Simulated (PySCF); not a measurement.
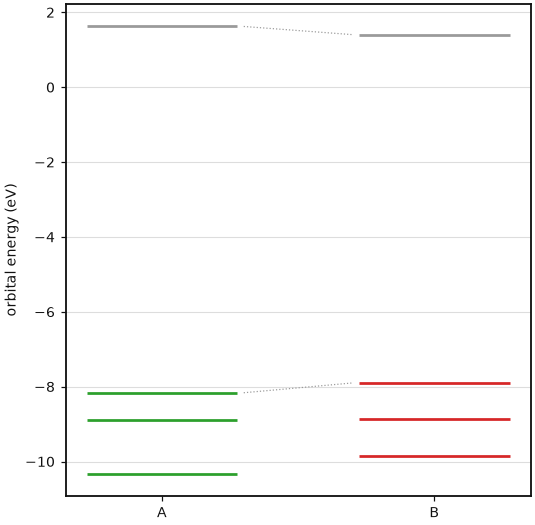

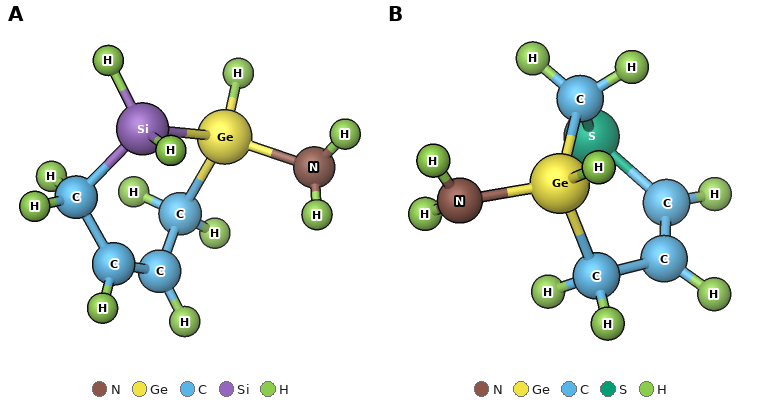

Related molecules: A is C₄H₁₁GeNSi, SMILES [NH2][Ge@H]1[CH2]C=CC[SiH2]1, singlet; B is C₄H₉GeNS, SMILES [NH2][Ge@H]1[CH2]C=CS[CH2]1, singlet. Frontier orbital energies, ωB97X-D/def2-SVPD, PySCF, at a GFN2-xTB geometry (no frequency check); drawn are at most three filled levels and, in grey, the LUMO with any level within 0.03 eV of it; dotted lines join the HOMOs and the LUMOs.

### What does the change do to the frontier levels?

From A to B the HOMO rises by 0.26 eV and the LUMO falls by 0.22 eV, so the separation goes from 9.79 to 9.30 eV.

Caveats, for all or some of the runs: empty levels above zero depend strongly on the basis; one conformer of a flexible molecule; the tight-binding geometry is rougher than a DFT one and adds to the error.

Run times: of two timed runs behind this (TDDFT wB97X-D/def2-SVPD; inputs of 16 to 18 atoms), the shorter needed 78 s of wall time and the longer 83 s, on one thread of Arm Neoverse V2. The hosts were shared with other jobs.
